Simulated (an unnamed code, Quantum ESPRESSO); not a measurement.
# 1T-NiS2, 1 layer: biaxial strain by an ASE script, part 2 of 2

How do the band edges of 1T-NiS2, 1 layer move against the vacuum when the sheet is stretched?

Quantum ESPRESSO 7.5; plane-wave DFT, PBE, GBRV ultrasoft pseudopotentials; geometry by the unnamed code with PAW datasets.

So far: Set-up; Geometry from the unnamed code.

## (3) The script

Under ESM bc1 levels count from the vacuum, or from the mean of the two vacuum levels where the sheet has a dipole, so band edges at unlike strains can be compared.

Level of this step: plane-wave DFT, PBE, GBRV ultrasoft pseudopotentials (Quantum ESPRESSO 7.5).

Input file run.py:

```python
import json
import numpy as np
from ase import Atoms
from ase.calculators.espresso import Espresso, EspressoProfile

profile = EspressoProfile(command='mpirun -n 4 pw.x -nk 4', pseudo_dir='../pseudo')
pseudopotentials = {'Ni': 'ni_pbe_v1.4.uspp.F.UPF', 'S': 's_pbe_v1.4.uspp.F.UPF'}
system = {'ecutwfc': 40, 'ecutrho': 200, 'occupations': 'smearing', 'smearing': 'fd', 'degauss': 0.002}


def calculator(name, kpts, **extra):
    data = dict(control=dict(tprnfor=True, verbosity='high', disk_io='none'),
                system=system | extra,
                electrons=dict(conv_thr=1e-09, mixing_beta=0.4, mixing_mode='plain',
                               electron_maxstep=100))
    return Espresso(profile=profile, directory=name, pseudopotentials=pseudopotentials, kpts=kpts, input_data=data)


def centre(atoms):
    z = atoms.positions[:, 2]
    atoms.positions[:, 2] -= (z.max() + z.min()) / 2  # ESM wants the slab about z = 0
    return atoms

sheet = Atoms(
    ['S', 'Ni', 'S'],
    scaled_positions=[
        [0.6666666667, 0.3333333333, 0.4313057777],
        [0.0000000000, 0.0000000000, 0.4999999950],
        [0.3333333333, 0.6666666667, 0.5686942273]],
    cell=[
        [3.346578198930, 0.000000000000, 0.000000000000],
        [-1.673289099465, 2.898221736024, 0.000000000000],
        [0.000000000000, 0.000000000000, 17.037412738400]],
    pbc=True)

rows = []
for strain in [-0.03, -0.015, 0.0, 0.015, 0.03]:
    atoms = sheet.copy()
    atoms.set_cell(sheet.cell.array * [[1 + strain], [1 + strain], [1]], scale_atoms=True)
    atoms = centre(atoms)
    atoms.calc = calculator(f's{strain:+.3f}', (12, 12, 1), assume_isolated='esm', esm_bc='bc1', nbnd=19)
    energy = atoms.get_potential_energy()
    levels = np.array([atoms.calc.get_eigenvalues(kpt=i) for i in range(len(atoms.calc.get_ibz_k_points()))])
    top, bottom = levels[:, 14].max(), levels[:, 15].min()
    direct = (levels[:, 15] - levels[:, 14]).min()
    rows.append([strain, energy, top, bottom, direct])
    print(f'strain {strain:+.3f}: E = {energy:.5f} eV, valence top {top:.3f}, conduction bottom {bottom:.3f}, '
          f'gap {bottom - top:.3f}, least direct gap {direct:.3f} eV')

x, energy, top, bottom, direct = np.array(rows).T
area = np.linalg.norm(np.cross(*sheet.cell[:2]))
stiffness = np.polyfit(x, energy, 2)[0] / area * 16.0218  # C11 + C12, heights clamped
print(f'valence and conduction edges move by {np.polyfit(x, top, 1)[0]:.2f} and {np.polyfit(x, bottom, 1)[0]:.2f} eV per unit biaxial strain')
print(f'C11 + C12 with clamped heights: {stiffness:.1f} N/m')
json.dump(dict(rows=rows, stiffness=stiffness), open('result.json', 'w'))
```

Command:

```sh
$ OMP_NUM_THREADS=1 python run.py
```

What it wrote:

```text
strain -0.030: E = -5326.85085 eV, valence top -5.572, conduction bottom -5.165, gap 0.407, least direct gap 1.157 eV
strain -0.015: E = -5326.92111 eV, valence top -5.702, conduction bottom -5.180, gap 0.522, least direct gap 1.164 eV
strain +0.000: E = -5326.94473 eV, valence top -5.819, conduction bottom -5.199, gap 0.620, least direct gap 1.068 eV
strain +0.015: E = -5326.92647 eV, valence top -5.927, conduction bottom -5.262, gap 0.665, least direct gap 0.970 eV
strain +0.030: E = -5326.87134 eV, valence top -6.026, conduction bottom -5.336, gap 0.690, least direct gap 0.878 eV
valence and conduction edges move by -7.55 and -2.82 eV per unit biaxial strain
C11 + C12 with clamped heights: 153.5 N/m
```

The input that ASE wrote for the first run, and its log:

```
&CONTROL
   verbosity        = 'high'
   tprnfor          = .true.
   disk_io          = 'none'
   pseudo_dir       = '../pseudo'
/
&SYSTEM
   nbnd             = 19
   ecutwfc          = 40
   ecutrho          = 200
   occupations      = 'smearing'
   degauss          = 0.002
   smearing         = 'fd'
   assume_isolated  = 'esm'
   esm_bc           = 'bc1'
   ntyp             = 2
   nat              = 3
   ibrav            = 0
/
&ELECTRONS
   electron_maxstep = 100
   conv_thr         = 1e-09
   mixing_mode      = 'plain'
   mixing_beta      = 0.4
/
&IONS
/
&CELL
/
&FCP
/
&RISM
/
ATOMIC_SPECIES
S 32.06 s_pbe_v1.4.uspp.F.UPF
Ni 58.6934 ni_pbe_v1.4.uspp.F.UPF

K_POINTS automatic
12 12 1  0 0 0

CELL_PARAMETERS angstrom
3.24618085296210 0.00000000000000 0.00000000000000
-1.62309042648105 2.81127508394328 0.00000000000000
0.00000000000000 0.00000000000000 17.03741273840000

ATOMIC_POSITIONS angstrom
S 1.6230904266 0.9370916946 -1.1703718607  
Ni 0.0000000000 0.0000000000 -0.0000001278  
S -0.0000000002 1.8741833894 1.1703718607
```

```text
Program PWSCF v.7.5 starts
[citation notice left out]

     Parallel version (MPI & OpenMP), running on       4 processor cores
     Number of MPI processes:                 4
     Threads/MPI process:                     1

     MPI processes distributed on     1 nodes
[... 1 line left out ...]

Warning: card &CELL ignored
Warning: card &FCP ignored
Warning: card &RISM ignored

     Current dimensions of program PWSCF are:
     Max number of different atomic species (ntypx) = 10
     Max number of k-points (npk) =  40000
     Max angular momentum in pseudopotentials (lmaxx) =  4
     Message from routine setup:
     using ibrav=0 with symmetry is DISCOURAGED, use correct ibrav instead

     K-points division:     npool     =       4
     Subspace diagonalization in iterative solution of the eigenvalue problem:
     a serial algorithm will be used

     G-vector sticks info
     --------------------
     sticks:   dense  smooth     PW     G-vecs:    dense   smooth      PW
     Sum         511     421    121                50059    36069    6083

     Using Slab Decomposition

     bravais-lattice index     =            0
     lattice parameter (alat)  =       6.1344  a.u.
     unit-cell volume          =    1049.2435 (a.u.)^3
     number of atoms/cell      =            3
     number of atomic types    =            2
     number of electrons       =        30.00
     number of Kohn-Sham states=           19
     kinetic-energy cutoff     =      40.0000  Ry
     charge density cutoff     =     200.0000  Ry
     scf convergence threshold =      1.0E-09
     mixing beta               =       0.4000
     number of iterations used =            8  plain     mixing
     Exchange-correlation=  SLA  PW   PBX  PBC
                           (   1   4   3   4   0   0   0)

     Effective Screening Medium Method
     =================================
     Boundary Conditions: Vacuum-Slab-Vacuum
     total charge in unit cell        =   0.0000
     grid points for fit at edges     =        4

[... 10 lines left out ...]
     PseudoPot. # 1 for S  read from file:
     ../pseudo/s_pbe_v1.4.uspp.F.UPF
     Pseudo is Ultrasoft + core correction, Zval =  6.0
     Generated by new atomic code, or converted to UPF format
     Using radial grid of  907 points,  6 beta functions with:
                l(1) =   0
                l(2) =   0
                l(3) =   1
                l(4) =   1
                l(5) =   2
                l(6) =   2
     Q(r) pseudized with  8 coefficients,  rinner =    1.300   1.300   1.300
                                                       1.300   1.300

     PseudoPot. # 2 for Ni read from file:
     ../pseudo/ni_pbe_v1.4.uspp.F.UPF
     Pseudo is Ultrasoft + core correction, Zval = 18.0
     Generated by new atomic code, or converted to UPF format
     Using radial grid of  865 points,  6 beta functions with:
                l(1) =   0
[... 749 lines left out ...]

          k = 0.0000 0.0000 0.0000 (  4469 PWs)   bands (ev):

  -109.9802 -70.3676 -70.3676 -70.3472 -20.9399 -18.4321 -11.1995 -10.3816
   -10.3816  -8.4336  -8.4336  -7.2227  -6.6296  -5.5725  -5.5725  -3.6077
    -3.6077  -0.8327  -0.4913

     occupation numbers
     1.0000   1.0000   1.0000   1.0000   1.0000   1.0000   1.0000   1.0000
     1.0000   1.0000   1.0000   1.0000   1.0000   0.9991   0.9991   0.0000
     0.0000   0.0000   0.0000

[... 144 lines left out ...]

     the Fermi energy is    -5.3828 ev

!    total energy              =    -391.51635004 Ry
     estimated scf accuracy    <          2.1E-10 Ry
     smearing contrib. (-TS)   =      -0.00000100 Ry
     internal energy E=F+TS    =    -391.51634905 Ry

     The total energy is F=E-TS. E is the sum of the following terms:
     one-electron contribution =     391.99445349 Ry
     hartree contribution      =    -199.79513877 Ry
     xc contribution           =     -52.44329697 Ry
     ewald contribution        =    -531.27236679 Ry

     convergence has been achieved in  38 iterations

     negative rho (up, down):  1.064E-03 0.000E+00

     Forces acting on atoms (cartesian axes, Ry/au):

     atom    1 type  1   force =     0.00000000    0.00000000   -0.02519053
     atom    2 type  2   force =     0.00000000    0.00000000    0.00000000
     atom    3 type  1   force =     0.00000000    0.00000000    0.02519053
     The non-local contrib.  to forces
     atom    1 type  1   force =     0.00000000    0.00000000    0.29210186
     atom    2 type  2   force =     0.00000000    0.00000000    0.00000000
     atom    3 type  1   force =     0.00000000    0.00000000   -0.29210186
     The ionic contribution  to forces
     atom    1 type  1   force =    -0.00000000    0.00000000  -48.05863257
     atom    2 type  2   force =    -0.00000000    0.00000000   -0.00000351
     atom    3 type  1   force =     0.00000000   -0.00000000   48.05863608
     The local contribution  to forces
     atom    1 type  1   force =    -0.00000000    0.00000000   47.75695668
     atom    2 type  2   force =     0.00000000    0.00000000    0.00014619
     atom    3 type  1   force =     0.00000000   -0.00000000  -47.75694428
     The core correction contribution to forces
     atom    1 type  1   force =     0.00000000   -0.00000000   -0.01558713
     atom    2 type  2   force =    -0.00000000    0.00000000    0.00000029
     atom    3 type  1   force =    -0.00000000    0.00000000    0.01558713
     The Hubbard contrib.    to forces
     atom    1 type  1   force =     0.00000000    0.00000000    0.00000000
     atom    2 type  2   force =     0.00000000    0.00000000    0.00000000
     atom    3 type  1   force =     0.00000000    0.00000000    0.00000000
     The SCF correction term to forces
     atom    1 type  1   force =     0.00000000    0.00000000   -0.00002141
     atom    2 type  2   force =     0.00000000    0.00000000    0.00000000
     atom    3 type  1   force =    -0.00000000   -0.00000000    0.00002141

     Total force =     0.035625     Total SCF correction =     0.000030
     Message from routine punch:
     Nothing written, as per user request (disk_io='none')

[... 1 line left out ...]

[... 1 line left out ...]

[... 1 line left out ...]

[... 3 lines left out ...]

[... 1 line left out ...]

[... 2 lines left out ...]

[... 1 line left out ...]

[... 1 line left out ...]

=------------------------------------------------------------------------------=
   JOB DONE.
=------------------------------------------------------------------------------=
```

Read from the output:

* biaxial stiffness: 153.5 N/m

Table of band edge from the vacuum level by biaxial strain:

```csv
biaxial strain (%),valence top (eV),conduction bottom (eV)
-3.00,-5.57,-5.17
-1.50,-5.70,-5.18
0.00,-5.82,-5.20
1.50,-5.93,-5.26
3.00,-6.03,-5.34
```

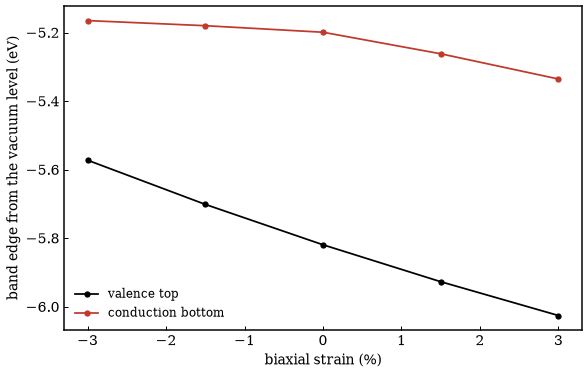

Band edge from the vacuum level against biaxial strain.

Gap against biaxial strain:

```csv
biaxial strain (%),on the mesh (eV),least direct (eV)
-3.00,0.407,1.16
-1.50,0.521,1.16
0.00,0.620,1.07
1.50,0.665,0.97
3.00,0.690,0.878
```

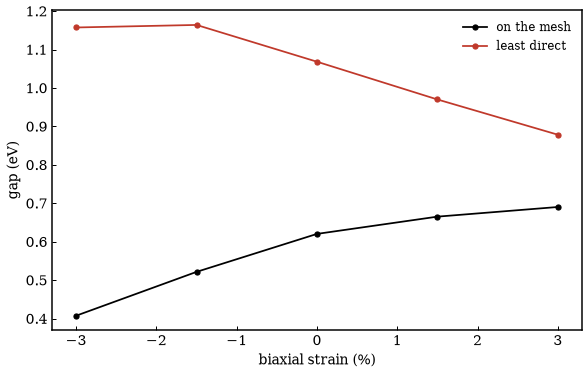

Gap, plotted against biaxial strain.

The energy over the lowest by biaxial strain:

```csv
biaxial strain (%),energy over the lowest (meV)
-3.00,93.9
-1.50,23.6
0.00,0
1.50,18.3
3.00,73.4
```

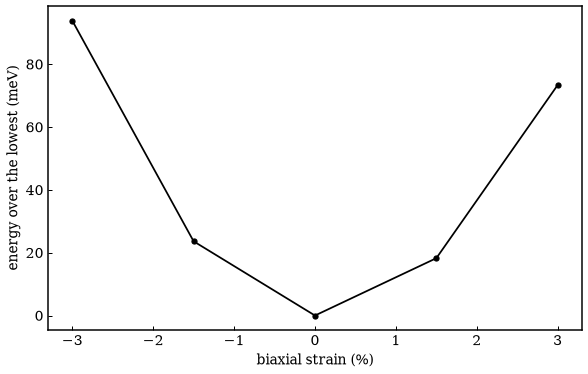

Energy over the lowest, plotted against biaxial strain.

## (4) The script: PBE, PseudoDojo norm-conserving

Level of this step: plane-wave DFT, PBE, PseudoDojo norm-conserving pseudopotentials (Quantum ESPRESSO 7.5).

run.py, as its differences from the input of step 3:

```diff
@@ -6,4 +6,4 @@
 profile = EspressoProfile(command='mpirun -n 4 pw.x -nk 4', pseudo_dir='../pseudo')
-pseudopotentials = {'Ni': 'ni_pbe_v1.4.uspp.F.UPF', 'S': 's_pbe_v1.4.uspp.F.UPF'}
-system = {'ecutwfc': 40, 'ecutrho': 200, 'occupations': 'smearing', 'smearing': 'fd', 'degauss': 0.002}
+pseudopotentials = {'Ni': 'Ni.dojo-sr-pbe-0.4.1-standard.upf', 'S': 'S.dojo-sr-pbe-0.4.1-standard.upf'}
+system = {'ecutwfc': 90, 'ecutrho': 360, 'occupations': 'smearing', 'smearing': 'fd', 'degauss': 0.002}
```

Command:

```sh
$ OMP_NUM_THREADS=1 python run.py
```

What it wrote:

```text
strain -0.030: E = -5167.02410 eV, valence top -5.567, conduction bottom -5.168, gap 0.399, least direct gap 1.135 eV
strain -0.015: E = -5167.09289 eV, valence top -5.696, conduction bottom -5.183, gap 0.513, least direct gap 1.141 eV
strain +0.000: E = -5167.11462 eV, valence top -5.814, conduction bottom -5.202, gap 0.612, least direct gap 1.054 eV
strain +0.015: E = -5167.09477 eV, valence top -5.922, conduction bottom -5.264, gap 0.657, least direct gap 0.957 eV
strain +0.030: E = -5167.03831 eV, valence top -6.020, conduction bottom -5.338, gap 0.683, least direct gap 0.865 eV
valence and conduction edges move by -7.54 and -2.80 eV per unit biaxial strain
C11 + C12 with clamped heights: 153.2 N/m
```

Numbers from this step:

| Item | Value |
| --- | --- |
| biaxial stiffness | 153.2 N/m |

Band edge from the vacuum level against biaxial strain:

```csv
biaxial strain (%),valence top (eV),conduction bottom (eV)
-3.00,-5.57,-5.17
-1.50,-5.70,-5.18
0.00,-5.81,-5.20
1.50,-5.92,-5.26
3.00,-6.02,-5.34
```

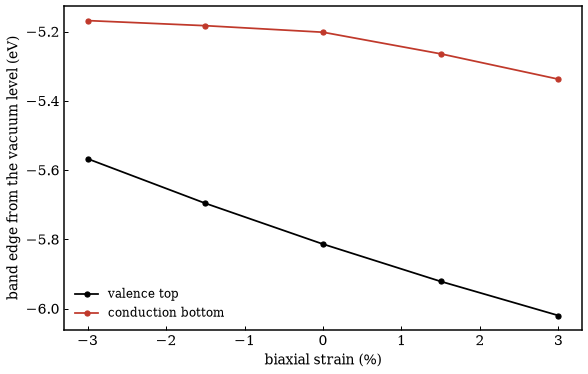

Band edge from the vacuum level against biaxial strain.

The gap by biaxial strain:

```csv
biaxial strain (%),on the mesh (eV),least direct (eV)
-3.00,0.399,1.14
-1.50,0.513,1.14
0.00,0.612,1.05
1.50,0.657,0.957
3.00,0.683,0.866
```

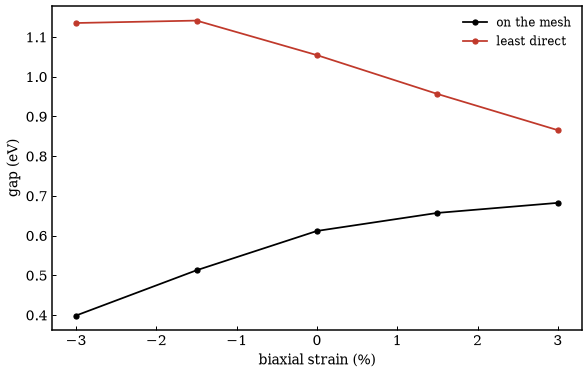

Gap, plotted against biaxial strain.

The energy over the lowest by biaxial strain:

```csv
biaxial strain (%),energy over the lowest (meV)
-3.00,90.5
-1.50,21.7
0.00,0
1.50,19.9
3.00,76.3
```

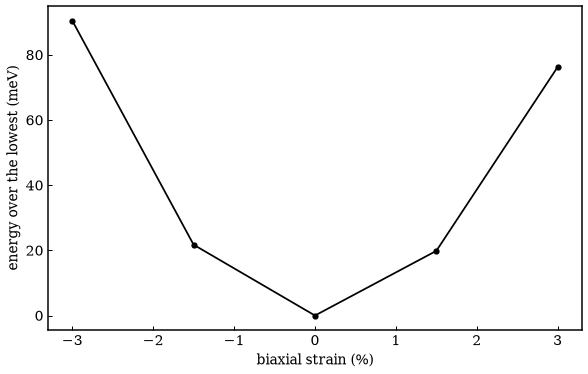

Energy over the lowest, plotted against biaxial strain.

## (5) Running the series, with ecutwcf = 40

One more run, with a changed input.

Level of this step: plane-wave DFT, PBE, GBRV ultrasoft pseudopotentials (Quantum ESPRESSO 7.5).

run.py, as its differences from the input of step 3:

```diff
@@ -7,3 +7,3 @@
 pseudopotentials = {'Ni': 'ni_pbe_v1.4.uspp.F.UPF', 'S': 's_pbe_v1.4.uspp.F.UPF'}
-system = {'ecutwfc': 40, 'ecutrho': 200, 'occupations': 'smearing', 'smearing': 'fd', 'degauss': 0.002}
+system = {'ecutwfc': 40, 'ecutrho': 200, 'occupations': 'smearing', 'smearing': 'fd', 'degauss': 0.002, 'ecutwcf': 40}
 
@@ -14,3 +14,3 @@
                 electrons=dict(conv_thr=1e-09, mixing_beta=0.4, mixing_mode='plain',
-                               electron_maxstep=100))
+                               electron_maxstep=60))
     return Espresso(profile=profile, directory=name, pseudopotentials=pseudopotentials, kpts=kpts, input_data=data)
@@ -36,3 +36,3 @@
 rows = []
-for strain in [-0.03, -0.015, 0.0, 0.015, 0.03]:
+for strain in [-0.03, -0.015, 0.0]:
     atoms = sheet.copy()
```

Command:

```sh
$ OMP_NUM_THREADS=1 python run.py
```

What it wrote:

```text
subprocess.CalledProcessError: the calculator's command failed
```

The input that ASE wrote for the run that failed, and its log:

```
&CONTROL
   verbosity        = 'high'
   tprnfor          = .true.
   disk_io          = 'none'
   pseudo_dir       = '../pseudo'
/
&SYSTEM
   nbnd             = 19
   ecutwfc          = 40
   ecutrho          = 200
   occupations      = 'smearing'
   degauss          = 0.002
   smearing         = 'fd'
   assume_isolated  = 'esm'
   esm_bc           = 'bc1'
   ecutwcf          = 40
   ntyp             = 2
   nat              = 3
   ibrav            = 0
/
&ELECTRONS
   electron_maxstep = 60
   conv_thr         = 1e-09
   mixing_mode      = 'plain'
   mixing_beta      = 0.4
/
&IONS
/
&CELL
/
&FCP
/
&RISM
/
ATOMIC_SPECIES
S 32.06 s_pbe_v1.4.uspp.F.UPF
Ni 58.6934 ni_pbe_v1.4.uspp.F.UPF

K_POINTS automatic
12 12 1  0 0 0

CELL_PARAMETERS angstrom
3.24618085296210 0.00000000000000 0.00000000000000
-1.62309042648105 2.81127508394328 0.00000000000000
0.00000000000000 0.00000000000000 17.03741273840000

ATOMIC_POSITIONS angstrom
S 1.6230904266 0.9370916946 -1.1703718607  
Ni 0.0000000000 0.0000000000 -0.0000001278  
S -0.0000000002 1.8741833894 1.1703718607
```

```text
Program PWSCF v.7.5 starts
[citation notice left out]

     Parallel version (MPI & OpenMP), running on       4 processor cores
     Number of MPI processes:                 4
     Threads/MPI process:                     1

     MPI processes distributed on     1 nodes
[... 1 line left out ...]

 %%%%%%%%%%%%%%%%%%%%%%%%%%%%%%%%%%%%%%%%%%%%%%%%%%%%%%%%%%%%%%%%%%%%%%%%%%%%%%
     Error in routine  read_namelists (1):
      bad line in namelist &system: "   ecutwcf          = 40" (error could be in the previous line)
 %%%%%%%%%%%%%%%%%%%%%%%%%%%%%%%%%%%%%%%%%%%%%%%%%%%%%%%%%%%%%%%%%%%%%%%%%%%%%%

     stopping ...
```

The input was rejected at the start.

A key was misspelt on purpose.

The namelist reader stops at a key that the namelist doesn't hold; the line has to be put right or, where the proper key already stands in the input, deleted.

## (6) Worked from the printed numbers

Under equal strain ε in the plane, E = A (C11 + C12) ε². From the points at ±1.5 %: d²E/dε² = (23.62 + 18.26 − 2 × 0.00) meV / 0.015² = 186 eV, and 186/(2 × 9.699 Å²) × 16.02 = 154 N/m.

## (7) Results

```
C11 + C12, heights clamped, PBE, GBRV ultrasoft                                   : 153 N/m
gap on the mesh at zero strain, PBE, GBRV ultrasoft                               : 0.62 eV
valence top below the vacuum at zero strain, PBE, GBRV ultrasoft                  : 5.82 eV
shift of the valence top per unit biaxial strain, PBE, GBRV ultrasoft             : -7.5 eV
C11 + C12, heights clamped, PBE, PseudoDojo norm-conserving                       : 153 N/m
gap on the mesh at zero strain, PBE, PseudoDojo norm-conserving                   : 0.61 eV
valence top below the vacuum at zero strain, PBE, PseudoDojo norm-conserving      : 5.81 eV
shift of the valence top per unit biaxial strain, PBE, PseudoDojo norm-conserving : -7.5 eV
```

What this shows: The sheet's biaxial stiffness comes to 153 N/m and its gap at zero strain to 0.62 eV (PBE, GBRV ultrasoft). From −3 % to +3 % the gap on the mesh goes from 0.41 to 0.69 eV; it is indirect at every strain. The conduction bottom bends along the series, so the script's straight-line slope describes it poorly. Heights are clamped under strain, which makes a sheet with several atomic planes too stiff. Semilocal gaps are too small.

[Logs are printed without paths, hosts, clocks, repeated set-up lines and the standing remarks that a program may print on its own settings, such as how far it seeks lower states.]

[Hosts, paths, dates, database ids (printed as entryN), source tags and the programs' standing remarks are cut or masked in the printed files.]

[Maps of the electrostatic potential energy from the unnamed code leave out the sawtooth potential of an applied field or a dipole correction, so their vacuum need not be flat; planar profiles and work functions include it.]
